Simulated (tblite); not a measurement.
## Geometry relaxation, with input and output: C$_{2}$H$_{9}$NOSi$_{2}$

- system: C$_{2}$H$_{9}$NOSi$_{2}$
- method: GFN2-xTB geometry optimisation, gas phase (tblite 0.8.0)

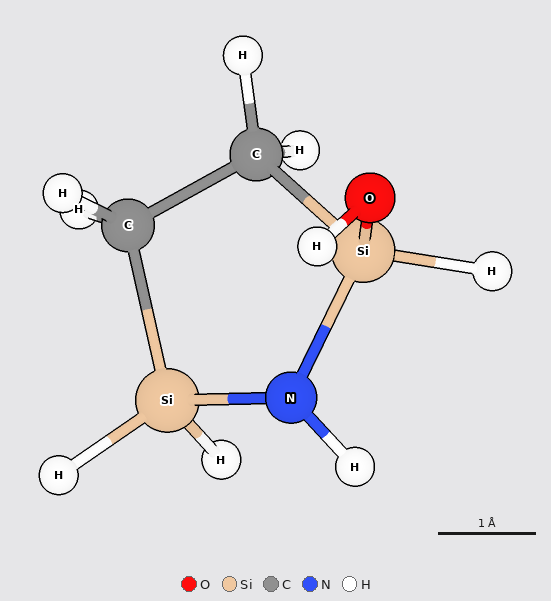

Figure 1. The structure as given in the input (ball-and-stick view, seen at an oblique angle).

### Input file
```
{"job": {"xc": "GFN2-xTB", "basis": "xTB", "kind": "relax"}, "charge": 0, "multiplicity": 1}
O      2.502600     0.621200     0.343800
Si     1.133100     0.284600    -0.536500
C     -0.347200     1.347100    -0.112200
C     -1.229700     0.537800     0.836300
Si    -0.884700    -1.273500     0.422100
N      0.776100    -1.307500    -0.006500
H      2.656300     0.001500     1.064700
H      1.435200     0.238000    -1.966800
H     -0.073800     2.309800     0.327300
H     -0.913900     1.556900    -1.035400
H     -2.289300     0.794100     0.749300
H     -0.929500     0.713800     1.883900
H     -1.127100    -2.195500     1.551900
H     -1.622000    -1.678700    -0.801100
H      0.909500    -1.941600    -0.776900
```

The first line tells a small driver script what to run in tblite; the rest is the geometry in Å.

Command:
```bash
OMP_NUM_THREADS=1 python <driver script> task.json out
```

### Output
```
step      E/eV     max force
  0    -527.49292    2.302
  1    -527.59493    0.749
  2    -527.63458    0.656
  3    -527.67604    0.616
  4    -527.72722    0.660
  5    -527.76461    0.555
  6    -527.80008    0.507
  7    -527.82943    0.553
  8    -527.86136    0.533
  9    -527.89153    0.549
 10    -527.91294    0.424
 11    -527.92327    0.810
 12    -527.93134    0.307
 13    -527.93696    0.157
 14    -527.94145    0.119
 15    -527.94521    0.152
 16    -527.94829    0.146
 17    -527.95066    0.110
 18    -527.95200    0.083
 19    -527.95307    0.079
 20    -527.95401    0.072
 21    -527.95481    0.071
 22    -527.95561    0.076
 23    -527.95670    0.099
 24    -527.95823    0.145
 25    -527.96013    0.148
 26    -527.96196    0.094
 27    -527.96326    0.087
 28    -527.96432    0.081
 29    -527.96507    0.201
 30    -527.96674    0.128
 31    -527.96794    0.102
 32    -527.96949    0.061
 33    -527.96984    0.056
 34    -527.97057    0.052
 35    -527.97122    0.064
 36    -527.97194    0.077
 37    -527.97271    0.084
 38    -527.97344    0.072
 39    -527.97408    0.063
 40    -527.97467    0.068
 41    -527.97527    0.073
 42    -527.97577    0.165
 43    -527.97647    0.078
 44    -527.97719    0.070
 45    -527.97814    0.078
 46    -527.97862    0.080
 47    -527.97926    0.037
 48    -527.97926    0.037
 49    -527.97936    0.033
 50    -527.97959    0.044
 51    -527.97976    0.041
 52    -527.97988    0.035
 53    -527.97996    0.019
 54    -527.98002    0.020
 55    -527.98007    0.024
 56    -527.98013    0.025
 57    -527.98017    0.016
 58    -527.98020    0.011
 59    -527.98022    0.012
 60    -527.98024    0.013
 61    -527.98026    0.011
 62    -527.98027    0.011
 63    -527.98028    0.009
 64    -527.98030    0.010
 65    -527.98031    0.009
 66    -527.98034    0.013
 67    -527.98036    0.014
 68    -527.98038    0.011
 69    -527.98040    0.012
 70    -527.98042    0.014
 71    -527.98044    0.014
 72    -527.98047    0.012
 73    -527.98049    0.013
 74    -527.98050    0.015
 75    -527.98053    0.016
 76    -527.98056    0.019
 77    -527.98059    0.017
 78    -527.98061    0.010
 79    -527.98062    0.009
 80    -527.98063    0.008
 81    -527.98064    0.010
 82    -527.98065    0.007
 83    -527.98065    0.006
 84    -527.98066    0.005
 85    -527.98066    0.005
 86    -527.98067    0.005
 87    -527.98067    0.005
 88    -527.98067    0.005
 89    -527.98067    0.005
 90    -527.98067    0.005
 91    -527.98068    0.004
 92    -527.98068    0.002
```

### Trajectory as extended XYZ (Å, eV, eV/Å), 12 frames, from step=0 to step=92
```
15
Properties=species:S:1:pos:R:3:forces:R:3 step=0 energy=-527.49292
O     2.5026    0.6212    0.3438   -0.5670  -0.0690  -0.2240
Si    1.1331    0.2846   -0.5365    2.1190   0.8990  -0.0460
C    -0.3472    1.3471   -0.1122   -0.4360   0.5070  -0.1490
C    -1.2297    0.5378    0.8363    0.0110  -0.2430   0.4130
Si   -0.8847   -1.2735    0.4221   -1.4080  -0.9600   0.3220
N     0.7761   -1.3075   -0.0065   -0.2710  -0.5620  -0.3670
H     2.6563    0.0015    1.0647    0.0550   0.2430  -0.2530
H     1.4352    0.2380   -1.9668    0.1050   0.1830   0.0240
H    -0.0738    2.3098    0.3273   -0.0960  -0.0180  -0.1150
H    -0.9139    1.5569   -1.0354    0.1800   0.0300   0.3330
H    -2.2893    0.7941    0.7493    0.1910   0.0930   0.0820
H    -0.9295    0.7138    1.8839   -0.1620   0.0740  -0.3740
H    -1.1271   -2.1955    1.5519    0.1010   0.1730  -0.2180
H    -1.6220   -1.6787   -0.8011   -0.1200   0.0540   0.2860
H     0.9095   -1.9416   -0.7769    0.3000  -0.4010   0.2840
15
Properties=species:S:1:pos:R:3:forces:R:3 step=8 energy=-527.86136
O     2.5412    0.6904    0.3496   -0.2610  -0.2940  -0.1470
Si    1.2229    0.3259   -0.5587    0.1840   0.1820  -0.1540
C    -0.3193    1.3307   -0.1040   -0.1630   0.0820  -0.0120
C    -1.2105    0.5046    0.8312   -0.0930  -0.1120   0.0930
Si   -1.0101   -1.3427    0.4046   -0.2890  -0.1120  -0.0630
N     0.6092   -1.2518   -0.1875    0.0870  -0.2630   0.1090
H     2.7329    0.0634    1.0467    0.0990   0.1570  -0.0270
H     1.5608    0.3523   -1.9869    0.1380   0.1310   0.1780
H    -0.1159    2.3051    0.3354    0.1600   0.0350   0.0980
H    -0.8845    1.5496   -1.0079    0.0010  -0.0820  -0.1640
H    -2.2483    0.8296    0.7564   -0.0430   0.0180  -0.0480
H    -0.9237    0.7063    1.8648    0.0830  -0.1450   0.0150
H    -1.1326   -2.2494    1.5886    0.0550   0.2810  -0.4490
H    -1.8382   -1.7358   -0.7733   -0.0120   0.0050   0.4570
H     1.0117   -2.0703   -0.6149    0.0560   0.1170   0.1140
15
Properties=species:S:1:pos:R:3:forces:R:3 step=16 energy=-527.94829
O     2.5436    0.6625    0.3102    0.0190  -0.0970  -0.0380
Si    1.2163    0.3182   -0.5748    0.0930   0.1050  -0.0410
C    -0.3270    1.3231   -0.1095   -0.0320   0.0360  -0.0380
C    -1.2244    0.4966    0.8187   -0.0230   0.0170   0.0450
Si   -1.0489   -1.3351    0.3669   -0.0320  -0.0960  -0.0270
N     0.5706   -1.2543   -0.2267    0.0490   0.0800   0.0490
H     2.7850    0.1160    1.0543   -0.0400   0.0580  -0.0020
H     1.6573    0.4433   -1.9640   -0.0190   0.0150   0.0760
H    -0.0972    2.2887    0.3421    0.0390  -0.0020  -0.0010
H    -0.8827    1.5405   -1.0214   -0.0040   0.0180  -0.0490
H    -2.2551    0.8451    0.7688   -0.0430   0.0300  -0.0170
H    -0.9075    0.6468    1.8512    0.0400  -0.0200   0.0360
H    -1.1229   -2.2311    1.5213    0.0170  -0.0500   0.0620
H    -1.9744   -1.7732   -0.6808   -0.0780  -0.0070  -0.0420
H     1.0631   -2.0793   -0.5121    0.0160  -0.0880  -0.0140
15
Properties=species:S:1:pos:R:3:forces:R:3 step=25 energy=-527.96013
O     2.5905    0.6038    0.2575   -0.0340  -0.0660   0.0320
Si    1.2148    0.3210   -0.5736    0.1270  -0.0250  -0.0720
C    -0.3320    1.3242   -0.1144    0.0740  -0.0030  -0.0250
C    -1.2257    0.4911    0.8118   -0.0170   0.0430   0.0340
Si   -1.0608   -1.3454    0.3642    0.0060  -0.0320  -0.0480
N     0.5696   -1.2489   -0.1994    0.0390   0.0200  -0.0750
H     2.7458    0.1651    1.0920   -0.0370   0.0920  -0.0340
H     1.6615    0.4760   -1.9553   -0.0330  -0.0060   0.0360
H    -0.0939    2.2863    0.3412   -0.0170   0.0050   0.0130
H    -0.8789    1.5494   -1.0317   -0.0040  -0.0130   0.0270
H    -2.2520    0.8494    0.7707   -0.0850   0.0220   0.0240
H    -0.8918    0.6284    1.8407   -0.0060   0.0170   0.0510
H    -1.1052   -2.2485    1.5183   -0.0300  -0.0110   0.0120
H    -2.0055   -1.7714   -0.6780    0.0080   0.0000   0.0150
H     1.0591   -2.0724   -0.4997    0.0090  -0.0440   0.0110
15
Properties=species:S:1:pos:R:3:forces:R:3 step=33 energy=-527.96984
O     2.6185    0.5444    0.2247   -0.0440   0.0270  -0.0220
Si    1.2246    0.3105   -0.5881    0.0150  -0.0200  -0.0240
C    -0.3192    1.3172   -0.1048    0.0360   0.0030  -0.0290
C    -1.2234    0.4912    0.8200    0.0230   0.0170   0.0120
Si   -1.0599   -1.3449    0.3585   -0.0340  -0.0160  -0.0140
N     0.5578   -1.2555   -0.2419   -0.0110   0.0080   0.0110
H     2.7014    0.2550    1.1301   -0.0020   0.0410   0.0180
H     1.6619    0.4976   -1.9674   -0.0030  -0.0160   0.0490
H    -0.0935    2.2835    0.3490    0.0480  -0.0140  -0.0010
H    -0.8647    1.5383   -1.0232   -0.0240   0.0030   0.0040
H    -2.2496    0.8567    0.7790   -0.0070  -0.0150  -0.0130
H    -0.8936    0.6312    1.8507    0.0040  -0.0210   0.0350
H    -1.1116   -2.2563    1.5064    0.0030   0.0000   0.0230
H    -2.0161   -1.7702   -0.6708   -0.0160   0.0060  -0.0210
H     1.0629   -2.0907   -0.4781    0.0130  -0.0040  -0.0290
15
Properties=species:S:1:pos:R:3:forces:R:3 step=41 energy=-527.97527
O     2.6144    0.5346    0.2155   -0.0260   0.0150   0.0180
Si    1.2237    0.2884   -0.5976    0.0100   0.0330  -0.0310
C    -0.3054    1.3058   -0.0981    0.0260   0.0040  -0.0370
C    -1.2126    0.4846    0.8293    0.0120   0.0260  -0.0200
Si   -1.0698   -1.3519    0.3526    0.0000   0.0140  -0.0060
N     0.5439   -1.2728   -0.2625    0.0070   0.0470   0.0190
H     2.6643    0.3650    1.1537    0.0040   0.0240  -0.0160
H     1.6714    0.4898   -1.9705   -0.0010  -0.0410   0.0370
H    -0.0478    2.2681    0.3487   -0.0290  -0.0350   0.0450
H    -0.8655    1.5383   -1.0044    0.0120   0.0120  -0.0220
H    -2.2370    0.8538    0.7788   -0.0160   0.0030   0.0230
H    -0.8904    0.6204    1.8636    0.0120  -0.0250  -0.0060
H    -1.1194   -2.2538    1.5087   -0.0100  -0.0160  -0.0080
H    -2.0321   -1.7589   -0.6818    0.0080   0.0070   0.0310
H     1.0578   -2.1032   -0.4920   -0.0080  -0.0680  -0.0260
15
Properties=species:S:1:pos:R:3:forces:R:3 step=50 energy=-527.97959
O     2.6044    0.5544    0.2182   -0.0100   0.0030  -0.0130
Si    1.2250    0.2765   -0.6031    0.0030   0.0040   0.0150
C    -0.2978    1.3007   -0.0998    0.0230   0.0020  -0.0050
C    -1.2059    0.4798    0.8261    0.0060   0.0020  -0.0010
Si   -1.0709   -1.3550    0.3516   -0.0010  -0.0100  -0.0080
N     0.5459   -1.2844   -0.2579   -0.0270   0.0350   0.0030
H     2.6377    0.4509    1.1661    0.0030   0.0060   0.0050
H     1.6837    0.4519   -1.9736   -0.0010  -0.0230   0.0090
H    -0.0299    2.2487    0.3693   -0.0110   0.0180  -0.0050
H    -0.8570    1.5546   -1.0008    0.0060   0.0060  -0.0020
H    -2.2287    0.8547    0.7884   -0.0110   0.0030   0.0120
H    -0.8731    0.6038    1.8579    0.0070   0.0080   0.0160
H    -1.1306   -2.2594    1.5056   -0.0040  -0.0100  -0.0150
H    -2.0385   -1.7471   -0.6809   -0.0100  -0.0190   0.0000
H     1.0313   -2.1220   -0.5231    0.0250  -0.0250  -0.0120
15
Properties=species:S:1:pos:R:3:forces:R:3 step=58 energy=-527.98020
O     2.6048    0.5562    0.2190    0.0010   0.0020   0.0010
Si    1.2249    0.2778   -0.6002    0.0030   0.0060   0.0010
C    -0.2968    1.3044   -0.0990    0.0000  -0.0090   0.0010
C    -1.2043    0.4817    0.8270   -0.0040  -0.0100   0.0020
Si   -1.0730   -1.3543    0.3490   -0.0030  -0.0090  -0.0010
N     0.5431   -1.2826   -0.2611   -0.0040   0.0070   0.0060
H     2.6403    0.4556    1.1671    0.0020   0.0070   0.0040
H     1.6843    0.4391   -1.9714    0.0050  -0.0030  -0.0050
H    -0.0334    2.2549    0.3686   -0.0040  -0.0030  -0.0090
H    -0.8545    1.5546   -1.0021    0.0000   0.0060   0.0050
H    -2.2277    0.8560    0.7937   -0.0010   0.0070   0.0000
H    -0.8698    0.6044    1.8591    0.0080  -0.0030   0.0000
H    -1.1329   -2.2655    1.4978    0.0000   0.0010  -0.0010
H    -2.0424   -1.7553   -0.6793   -0.0010   0.0060  -0.0010
H     1.0331   -2.1190   -0.5242   -0.0030  -0.0040  -0.0020
15
Properties=species:S:1:pos:R:3:forces:R:3 step=66 energy=-527.98034
O     2.6053    0.5585    0.2202   -0.0020   0.0000  -0.0030
Si    1.2261    0.2777   -0.5998   -0.0070   0.0040   0.0050
C    -0.2971    1.3032   -0.1001   -0.0040   0.0000   0.0050
C    -1.2036    0.4809    0.8273   -0.0010  -0.0090   0.0020
Si   -1.0750   -1.3550    0.3479   -0.0030  -0.0040   0.0000
N     0.5422   -1.2816   -0.2594   -0.0060  -0.0030   0.0020
H     2.6416    0.4634    1.1689   -0.0040   0.0050   0.0000
H     1.6876    0.4333   -1.9711    0.0030   0.0010  -0.0010
H    -0.0354    2.2541    0.3670    0.0060   0.0040  -0.0020
H    -0.8564    1.5543   -1.0020    0.0030  -0.0050  -0.0030
H    -2.2259    0.8589    0.7974    0.0020  -0.0020   0.0030
H    -0.8648    0.6006    1.8584    0.0030   0.0030   0.0000
H    -1.1337   -2.2685    1.4956   -0.0020   0.0080  -0.0100
H    -2.0455   -1.7533   -0.6811    0.0070   0.0060   0.0050
H     1.0303   -2.1182   -0.5250    0.0040  -0.0100  -0.0020
15
Properties=species:S:1:pos:R:3:forces:R:3 step=75 energy=-527.98053
O     2.6030    0.5625    0.2209    0.0060  -0.0020   0.0010
Si    1.2255    0.2745   -0.5987    0.0030   0.0040   0.0030
C    -0.2976    1.3005   -0.1009    0.0030   0.0020  -0.0030
C    -1.2008    0.4798    0.8306    0.0050  -0.0100   0.0000
Si   -1.0768   -1.3543    0.3450   -0.0080  -0.0130   0.0030
N     0.5420   -1.2851   -0.2586   -0.0120   0.0020   0.0020
H     2.6377    0.4844    1.1711   -0.0050   0.0020   0.0050
H     1.6933    0.4268   -1.9678   -0.0030   0.0030  -0.0120
H    -0.0352    2.2533    0.3619    0.0020   0.0050   0.0010
H    -0.8577    1.5473   -1.0033   -0.0050  -0.0020  -0.0040
H    -2.2228    0.8594    0.8088    0.0070   0.0020   0.0020
H    -0.8534    0.5959    1.8591   -0.0030   0.0060   0.0050
H    -1.1399   -2.2712    1.4891   -0.0040   0.0020  -0.0050
H    -2.0487   -1.7432   -0.6862    0.0080   0.0030   0.0030
H     1.0271   -2.1227   -0.5268    0.0060  -0.0030   0.0000
15
Properties=species:S:1:pos:R:3:forces:R:3 step=83 energy=-527.98065
O     2.6023    0.5622    0.2228    0.0020  -0.0020   0.0000
Si    1.2264    0.2727   -0.5992    0.0000   0.0000   0.0010
C    -0.2967    1.2985   -0.1019   -0.0010   0.0010   0.0000
C    -1.1962    0.4784    0.8338   -0.0020   0.0020   0.0010
Si   -1.0778   -1.3550    0.3442   -0.0030   0.0010   0.0020
N     0.5409   -1.2865   -0.2599   -0.0010  -0.0020   0.0030
H     2.6311    0.4998    1.1744   -0.0040  -0.0010   0.0010
H     1.6934    0.4242   -1.9690    0.0000   0.0010  -0.0030
H    -0.0350    2.2534    0.3572   -0.0010   0.0020   0.0000
H    -0.8599    1.5406   -1.0037   -0.0010   0.0010  -0.0010
H    -2.2174    0.8599    0.8163   -0.0030   0.0020  -0.0010
H    -0.8457    0.5950    1.8613    0.0050  -0.0030   0.0000
H    -1.1477   -2.2752    1.4847    0.0020   0.0000  -0.0030
H    -2.0487   -1.7358   -0.6906    0.0020   0.0000   0.0010
H     1.0265   -2.1244   -0.5264    0.0040  -0.0020   0.0000
15
Properties=species:S:1:pos:R:3:forces:R:3 step=92 energy=-527.98068
O     2.6022    0.5606    0.2231   -0.0010   0.0020   0.0010
Si    1.2263    0.2724   -0.5995   -0.0010   0.0020   0.0000
C    -0.2969    1.2986   -0.1024   -0.0010   0.0000   0.0000
C    -1.1956    0.4787    0.8342    0.0010   0.0000   0.0010
Si   -1.0780   -1.3546    0.3438   -0.0010   0.0000   0.0000
N     0.5415   -1.2868   -0.2585   -0.0010   0.0000  -0.0010
H     2.6273    0.5012    1.1751    0.0010  -0.0020   0.0010
H     1.6929    0.4240   -1.9695    0.0000   0.0000  -0.0010
H    -0.0355    2.2541    0.3558    0.0000  -0.0010   0.0000
H    -0.8606    1.5399   -1.0041    0.0000   0.0000  -0.0010
H    -2.2166    0.8612    0.8188    0.0000  -0.0010  -0.0010
H    -0.8427    0.5939    1.8610    0.0020   0.0000   0.0010
H    -1.1481   -2.2764    1.4830    0.0000   0.0000   0.0000
H    -2.0483   -1.7345   -0.6917    0.0000   0.0000  -0.0010
H     1.0276   -2.1245   -0.5251    0.0010  -0.0010   0.0010
```

### Summary

```tsv
quantity	value
outcome	converged
total energy	−527.9807 eV
hardware	1 CPU thread, shared host
wall time	0.65 s
peak memory	0.18 GiB
```

Hardware used: one thread of Intel Xeon at 2.8 GHz. The machine was shared with other jobs.
